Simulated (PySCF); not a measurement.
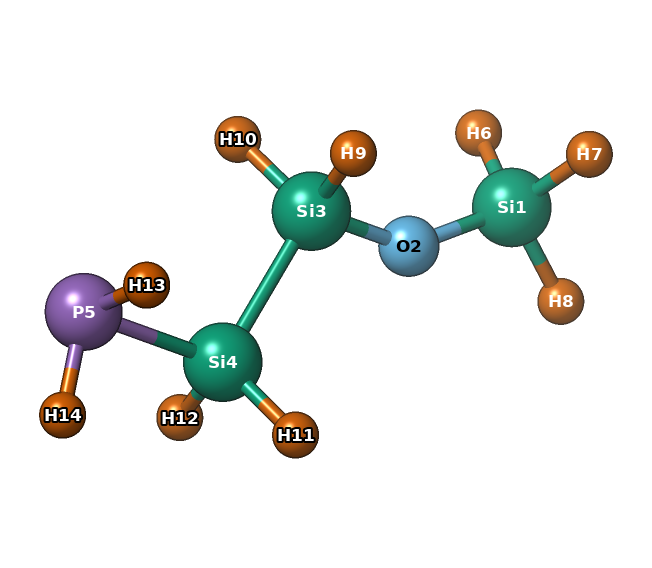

The computed structure is the end point of a PBE0-D3(BJ)/def2-SVP optimisation. No frequency run is at hand to confirm it as a minimum. Properties computed with delta-SCF UKS SCAN, pcX-1 on the ionised atom, pcseg-1 elsewhere, spin-free X2C (PySCF 2.14.0).

Give the core-electron binding energies (to vacuum; p and d levels without spin–orbit splitting) of Si1 1s, Si1 2p, O2 1s, Si3 1s, Si3 2p, Si4 1s, Si4 2p, P5 1s, P5 2p.

| atom | level | binding energy (eV) |
| --- | --- | --- |
| Si1 | 1s | 1847.6 |
| Si1 | 2p | 108.0 |
| O2 | 1s | 538.0 |
| Si3 | 1s | 1847.1 |
| Si3 | 2p | 107.6 |
| Si4 | 1s | 1846.1 |
| Si4 | 2p | 106.7 |
| P5 | 1s | 2149.9 |
| P5 | 2p | 136.8 |

Time and hardware: the PySCF run behind this (14 atoms in its input) needed 36 s (wall time) on one thread of Arm Neoverse V2, with a peak memory of 0.56 GiB. The host was shared with other jobs.
